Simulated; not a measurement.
# CH3Si (SMILES [CH]=[SiH2]) (doublet): what the fields show

The calculation's input:

```
crystal:
  periodic: [false, false, false]
  atoms:
    - {symbol: C, position_ang: [1.434684, 0.048531, 0.526599]}
    - {symbol: Si, position_ang: [-0.160027, 0.544786, 0.699347]}
    - {symbol: H, position_ang: [-1.088279, 0.673959, -0.454374]}
    - {symbol: H, position_ang: [-0.753432, 0.889403, 2.017887]}
    - {symbol: H, position_ang: [2.463694, -0.271719, 0.415270]}
basis:
  gaussian:
    orbitals: def2-TZVPD
magnetization:
  spin_polarized: true
  initial_magnetization: 1
hamiltonian:
  xc: pbe0
output:
  forces: true
  orbitals: {seedname: orbitals}
```

Launched as:

```sh
dft run input.yaml --threads 1 --pin off --max-ram 2610MiB --events-out events.jsonl --progress --plain --runs-dir runs
```

Geometry: PBE0-D3(BJ)/def2-SVP.

Theory: isolated molecule in a Gaussian basis; Kohn-Sham density functional theory, functional PBE0.

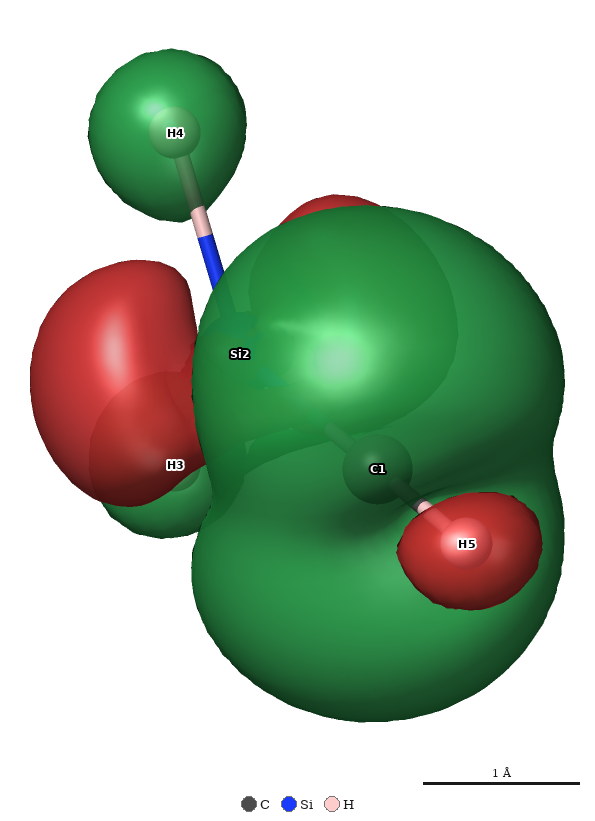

Figure 1. Isosurfaces of the spin density (α minus β) at +0.015 (green) and −0.015 e/Å³ (red), seen at an oblique angle.

Q: Describe the spin distribution.

A: The unpaired spin (1 electron) lies mostly on C1 (about 0.9), in electrons by Hirshfeld's partition.

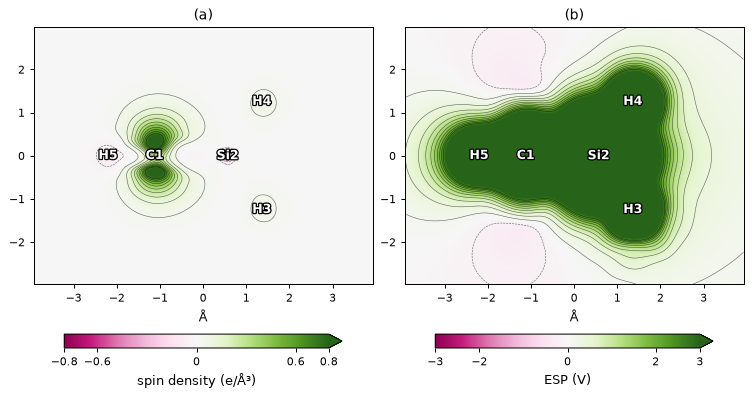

Figure 2. (a) spin density (α minus β); (b) electrostatic potential on the molecular plane.

Q: Interpret the plot.

A: Atoms in the plane: C, Si and H. The unpaired spin (1 electron) lies mostly on C1 (about 0.9), in electrons by Hirshfeld's partition. In this plane, outside the dense part of the molecule, the potential is most negative (−0.3 V) near C1.

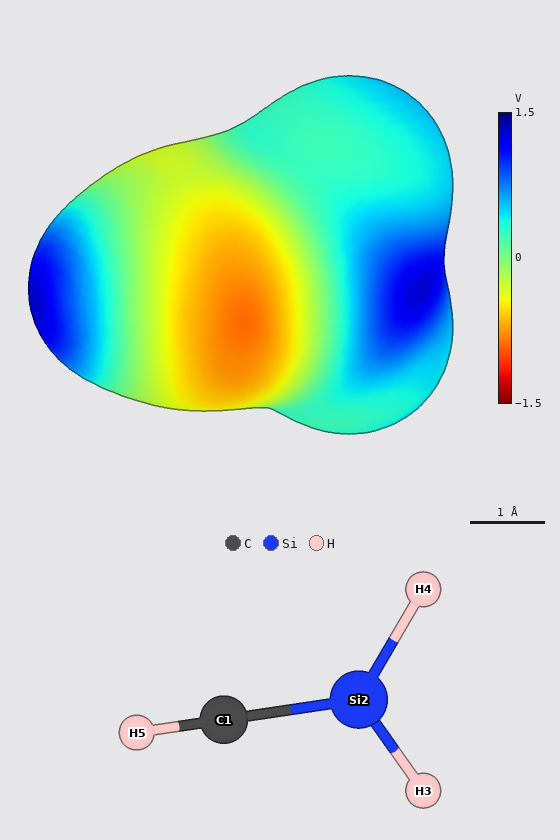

Figure 3. The molecular electrostatic potential painted on the density surface at 0.002 e/bohr³, seen at a tilt; the colour scale runs from red (negative) to blue (positive). The bare structure is drawn below in the same view.

Q: Which sites attract a positive test charge, and which a negative one?

A: A positive charge is drawn to the negative regions and a negative charge to the positive ones. The most negative region (about −0.9 V, or −21 kcal/mol for a unit charge) lies over C1, the most positive (about +1.3 V, or +30 kcal/mol for a unit charge) over Si2 and H5.

Q: How polar is the molecule by this calculation?

A: Its dipole moment is 0.75 D.

The run behind this (5 atoms in its input) needed 9.9 s of wall time on one thread of Intel Xeon at 2.5 GHz (Skylake/Cascade Lake). The host was shared with other jobs. The program was a development build.
